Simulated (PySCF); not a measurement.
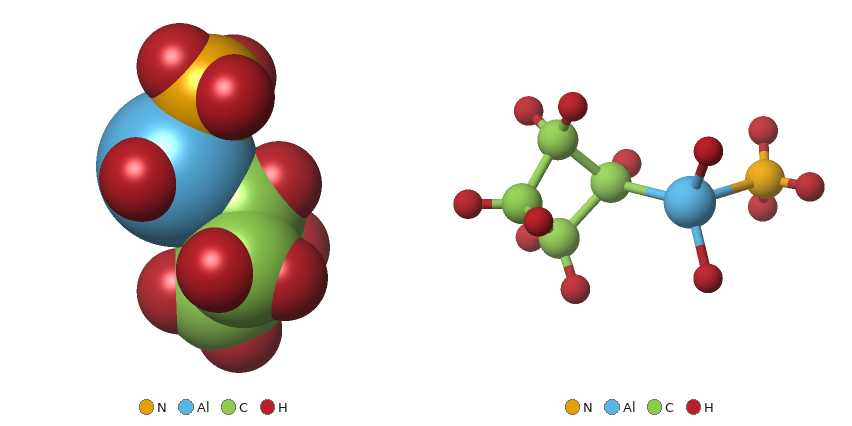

Both panels show the same species.

Which formula does it have?

Answer. C₄H₁₂AlN, 18 atoms: 4 carbon, 12 hydrogen, 1 aluminium and 1 nitrogen.

How many bonds of each kind are drawn?

Answer. 7 C–H, 4 C–C, 3 N–H, 2 Al–H, 1 Al–N, 1 C–Al.

Give a SMILES string for it.

Answer. [NH3+][AlH2-][CH]1CCC1

More results for the same structure follow; atom numbers are the same in all pictures, views and colours differ. The computed structure is the end point of a PBE0-D3(BJ)/def2-SVP optimisation. No frequency run is at hand to confirm it as a minimum.

**Geometry**

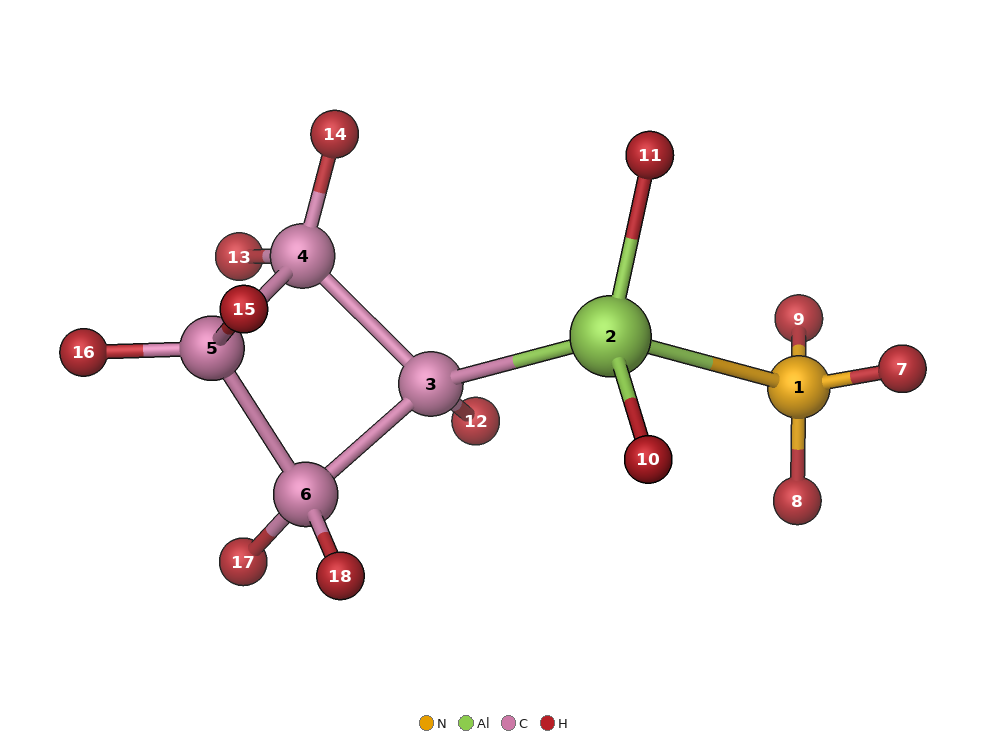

Numbered structure. No frequency run is at hand to confirm it as a minimum.

Which atoms are bonded, and how long are the bonds? Leave out bonds to hydrogen.

| bond | length (Å) |
| --- | --- |
| N1–Al2 | 2.080 |
| Al2–C3 | 1.998 |
| C3–C4 | 1.553 |
| C3–C6 | 1.553 |
| C4–C5 | 1.539 |
| C5–C6 | 1.539 |

**Electronic properties**

No frequency run is at hand to confirm it as a minimum. Method: ωB97X-D/def2-SVPD in chloroform (IEF-PCM) (PySCF 2.14.0). Excitations: vertical, linear response.

Computed properties:

- dipole moment: 6.44 D
- HOMO energy (Kohn–Sham orbital): −8.44 eV
- LUMO energy (Kohn–Sham orbital): 1.69 eV
- HOMO–LUMO gap: 10.13 eV
- mean static polarisability: 109.1 bohr³
- lowest vertical singlet excitation: 6.20 eV
- its oscillator strength: 0.016
- brightest of the 6 lowest singlets: 7.39 eV
- its oscillator strength: 0.22

**NMR shielding**

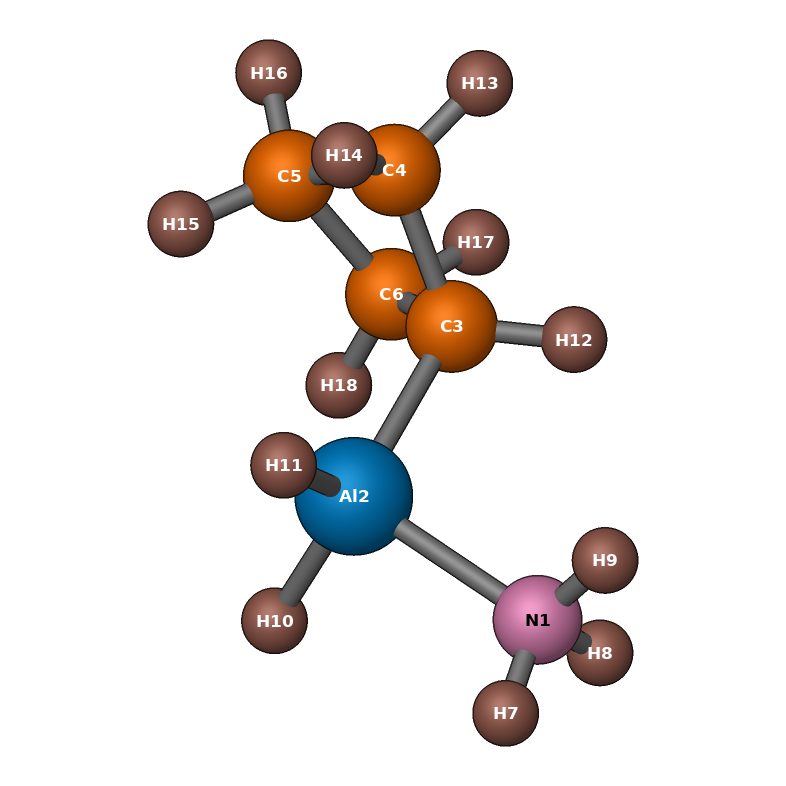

No frequency run is at hand to confirm it as a minimum. Method: GIAO PBE0/pcSseg-1 NMR shielding, non-relativistic, IEF-PCM chloroform (PySCF 2.14.0). Principal shieldings σ11 ≤ σ22 ≤ σ33, span Ω = σ33 − σ11, skew κ = 3(σiso − σ22)/Ω.

Give the shielding tensors of the Al atoms.

```csv
atom,σ11,σ22,σ33,σiso,Ω,κ
Al2,372.4,399.9,454.7,409.0,82.3,0.33
```

Shieldings and span in ppm.

**Ring current**

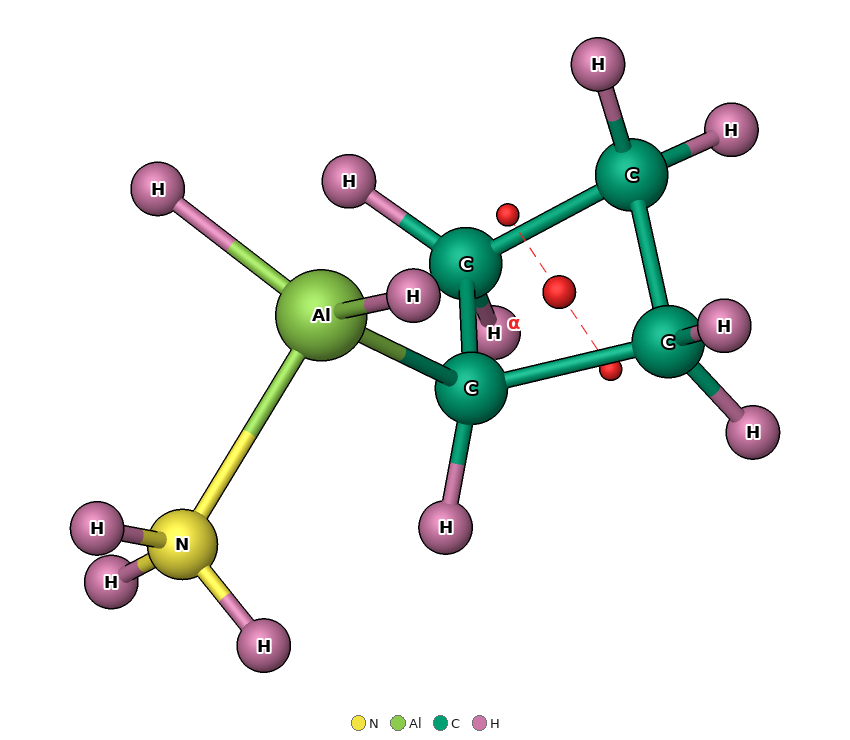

The small points mark where nucleus-independent chemical shifts (NICS) were computed: at the centre of each lettered ring and 1 Å above and below it. No frequency run is at hand to confirm it as a minimum. Method: GIAO PBE0/pcSseg-1 NMR shielding, non-relativistic, IEF-PCM acetonitrile (PySCF 2.14.0).

Give NICS(0), NICS(1) and the out-of-plane component NICS(1)zz for each ring (means of the two sides).

```tsv
ring	members	NICS(0)	NICS(1)	NICS(1)zz
α	C4	−1.8	−1.4	3.4
```

Values in ppm.

Wall time of the runs with 18 atoms in the input: PBE0/pcSseg-1 NMR shielding (2 runs), 29 to 39 s each; TDDFT wB97X-D/def2-SVPD, 51 s; PBE0-D3(BJ)/def2-SVP geometry optimisation, 2.1 min. They ran on one thread (processor not recorded). This isn't a like-for-like benchmark.
